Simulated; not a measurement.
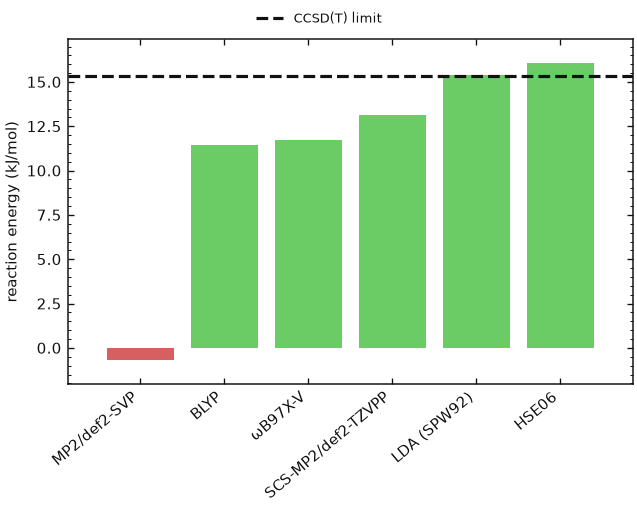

Electronic reaction energy of C₂H₄F₂ (FCCF) + SnH₄O ([OH][SnH3]) → CH₅FOSn (FC[O][SnH3]) + CH₃F (CF) (SMILES in brackets) at several levels (functionals in def2-TZVPP unless a basis is named), isolated molecules at PBE0-D4 triple-zeta geometries, minima by their frequencies, no zero-point or thermal terms. The line is frozen-core CCSD(T) at the basis limit (MP2 extrapolated from triple and quadruple zeta, plus CCSD(T) less MP2 in a smaller set). No dispersion term is added to BLYP and HSE06. The distance of MP2/def2-SVP and SCS-MP2/def2-TZVPP to the limit includes basis error. Core potentials past Kr.

### What range do the values span, the line included?

From −0.7 kJ/mol (MP2/def2-SVP) to 16.1 kJ/mol (HSE06).

### Give the values.

```
             level  kJ/mol  less CCSD(T) limit
      MP2/def2-SVP    −0.7               −16.0
              BLYP    11.5                −3.9
           ωB97X-V    11.7                −3.6
SCS-MP2/def2-TZVPP    13.1                −2.2
       LDA (SPW92)    15.4                 0.0
             HSE06    16.1                 0.7
     CCSD(T) limit    15.3                 0.0
```

Known limits of this run: outer-core shells are correlated without core-valence functions, which makes the correlated values less sure; spin-orbit coupling is left out, and with Sn it can shift these values; one conformer of each flexible molecule.
